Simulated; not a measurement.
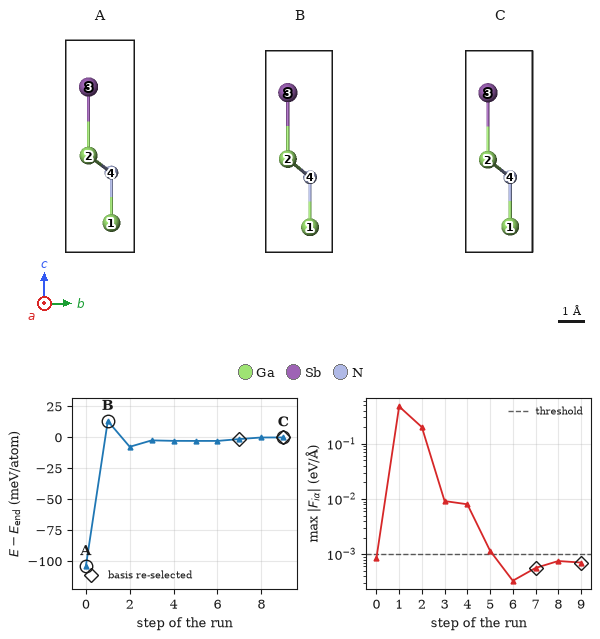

Frames of a relaxation of crystalline Ga2SbN (a generated structure, set up in P3m1), marked on the history of the run. A ball-and-stick model of the cell of the calculation, seen along the a axis.

Case: relaxed at 15 GPa.

Method: DFT PBE, scalar-relativistic, plane waves, PAW.

The input:
```yaml
crystal:
  lattice:
    - [3.139795721, 0.0, 0.0]
    - [-1.5698978605, 2.7191428571, 0.0]
    - [0.0, 0.0, 8.3856753717]
  atoms:
    - { symbol: Ga, position: [0.3333333333, 0.6666666667, 0.1379617654] }
    - { symbol: Ga, position: [0.6666666667, 0.3333333333, 0.4562595515] }
    - { symbol: Sb, position: [0.6666666667, 0.3333333333, 0.7798132011] }
    - { symbol: "N", position: [0.3333333333, 0.6666666667, 0.375965482] }
basis:
  ecutwfc: 420
kpoints:
  mp_grid: { grid: [18, 18, 6] }
hamiltonian:
  xc: pbe
scf:
  occupations: { method: fermi_dirac, width: 0.15 }
output:
  forces: true
  stress: true
  eigenvalues: true
relax:
  adjacent_minimum: "off"
  f_tol: 0.001
  max_steps: 60
  cell: { stress_tol: 0.02, p_target: 15.0 }
```

Command:
```bash
dft run input.yaml --threads 2 --pin off --max-ram 7168MiB --backend cpu --events-out ev --progress --plain --runs-dir out
```

> Describe the path.

Over 7 accepted moves (9 points after the start) the energy rises by 104 meV per atom. With the target pressure of 15 GPa, the enthalpy E + pV changes by −60.6 meV per atom. The largest force component goes from 0.00084 to 0.00071 eV/Å. The pressure goes from 5.00 to 15.00 GPa. At 2 points the geometry stayed and the basis and grid were re-selected for the new cell (energy shift of 1.5 meV per atom at most each time). Sb3 moves most relative to the cell: 0.090 Å along +c. By element the largest moves are Sb 0.090 Å, Ga 0.086 Å, N 0.029 Å. Cell: a = b 3.140 → 3.057 Å (−2.6 %), c 8.386 → 7.977 Å (−4.9 %). Volume −9.8 %. Near-neighbour distances that change, for instance: Ga1–Sb3 3.508 → 3.209 Å, Sb3–Sb3 3.140 → 3.057 Å, Ga2–Sb3 2.713 → 2.647 Å, Ga1–N4 1.996 → 1.956 Å. The space group stays P3m1 (No. 156). From step 0 to 1: Ga1 moves most (0.11 Å), volume −10.5 %, energy +117 meV per atom. From step 1 to 9: Ga atoms move most (0.03 Å), volume +0.8 %, energy −13.3 meV per atom.

Time and hardware: the PBE cell relaxation behind this (4 atoms in its input) took 5.8 min (wall time) on 2 threads of Arm Neoverse N1, with a peak memory of 0.63 GiB. The host was shared, so the time is rough. The program was a development build.
